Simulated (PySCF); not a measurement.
## A study: Cu(CNMe)H (C2H4CuN)

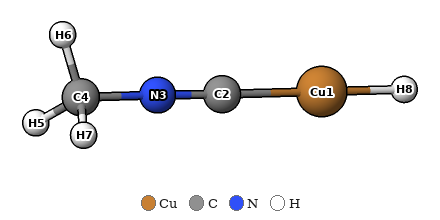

The molecule, with its atoms numbered as below. No frequency check shows the geometry to be a minimum.

Geometry (Å), atoms numbered from 1:

```
Cu1     -1.3539   -0.0002    0.0001
C2       0.4478    0.0055    0.0003
N3       1.6149   -0.0044    0.0005
C4       3.0029    0.0010   -0.0007
H5       3.3670    0.4876   -0.9067
H6       3.3671   -1.0286    0.0309
H7       3.3671    0.5415    0.8752
H8      -2.8461   -0.0030   -0.0034
```

### 1. Bonding charge

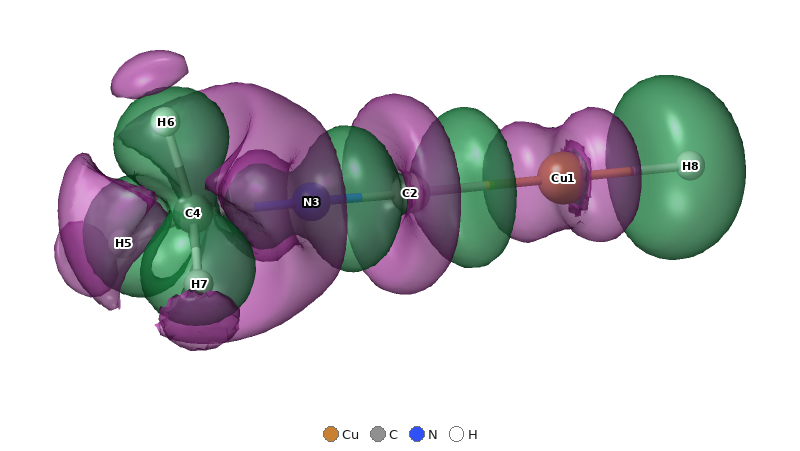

Deformation density (molecule less spherical, spin-averaged free atoms at the same positions), surfaces at ±0.04 e/Å³; green: gain, purple: loss.

PySCF calculation, B3LYP/def2-SVP, gas phase; geometry: GFN2-xTB. This is a single-reference result, which may miss multireference character in this system.

Q: How much density has each bond gained at its critical point, relative to the free atoms?

A: C4–H5, C4–H7 and C4–H6: +0.72 e/Å³ at the bond critical point (bond length 1.09 Å, Mayer order 1.0). C2–N3: +0.67 e/Å³ at the bond critical point (bond length 1.17 Å, Mayer order 2.6). Cu1–H8: +0.19 e/Å³ at the bond critical point (bond length 1.49 Å, Mayer order 0.9). N3–C4: +0.13 e/Å³ at the bond critical point (bond length 1.39 Å, Mayer order 1.0). Cu1–C2: +0.07 e/Å³ at the bond critical point (bond length 1.80 Å, Mayer order 0.8); up to 0.6 Å beside the axis the gain reaches +0.43 e/Å³. In all, 1.8 electrons gather in the regions of gain relative to the promolecule. A small or negative value marks a very polar bond, one between electron-rich atoms, whose free-atom densities already overlap strongly, a long bond to a heavier atom, or a closed-shell contact such as a hydrogen bond.

Q: Where do the Hirshfeld charges lie?

A: The highest Hirshfeld charge is on Cu1 (+0.14 e), the lowest on H8 (−0.29 e).

### 2. Bond critical points

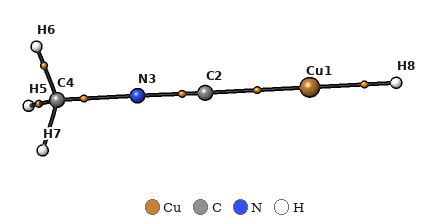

Molecular graph of the electron density (QTAIM): bond paths, bond critical points (orange), ring points (yellow, if any); weak paths are dashed.

Q: How many critical points of each kind are there, and does the count close?

A: 8 nuclei, 7 bond, 0 ring and 0 cage critical points: 8 − 7 + 0 − 0 = 1, as the Poincaré–Hopf relation requires.

Q: Tabulate density, Laplacian, ellipticity and energy density at the bond critical points (atomic units).

A:
```json
{"bond": "C2–N3", "length (Å)": "1.167", "ρ (a.u.)": "0.434", "∇²ρ (a.u.)": "+0.23", "ε": "0.00", "H (a.u.)": "−0.793"}
{"bond": "C4–H5 (3 alike)", "length (Å)": "1.091", "ρ (a.u.)": "0.281", "∇²ρ (a.u.)": "−1.09", "ε": "0.03", "H (a.u.)": "−0.308"}
{"bond": "N3–C4", "length (Å)": "1.388", "ρ (a.u.)": "0.275", "∇²ρ (a.u.)": "−0.41", "ε": "0.00", "H (a.u.)": "−0.431"}
{"bond": "Cu1–C2", "length (Å)": "1.802", "ρ (a.u.)": "0.133", "∇²ρ (a.u.)": "+0.58", "ε": "0.00", "H (a.u.)": "−0.044"}
{"bond": "Cu1–H8", "length (Å)": "1.492", "ρ (a.u.)": "0.121", "∇²ρ (a.u.)": "+0.28", "ε": "0.00", "H (a.u.)": "−0.043"}
```

Q: What kind of interaction is N3–C4?

A: Shared-shell (covalent): ρ = 0.275, ∇²ρ = −0.41, H = −0.431 a.u.

### 3. Electrostatic potential

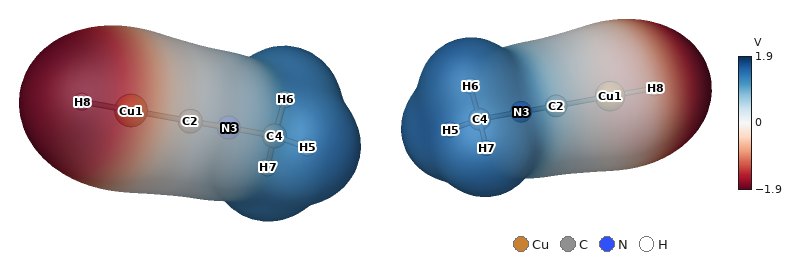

Electrostatic potential on the surface of electron density 0.001 a.u. (back view left, front view right).

Q: Where are the extremes of the potential on the surface?

A: Highest: 1.56 V, near H5 (1.65 Å), H7 (1.76 Å), C4 (1.79 Å) and H6 (1.86 Å). Lowest: −1.88 V, 1.6 Å from H8, and at like points elsewhere. The surface is sampled at points, so like sites can differ by a few per cent and only the strongest of them is named.

Q: What volume does the surface enclose, and what is the dipole moment?

A: About 101 Å³; the dipole moment is 8.0 D.

Run time: the PySCF run behind this (8 atoms in its input) needed 12 s of wall time on one thread of Arm Neoverse V1. The host was shared, so the time is rough.
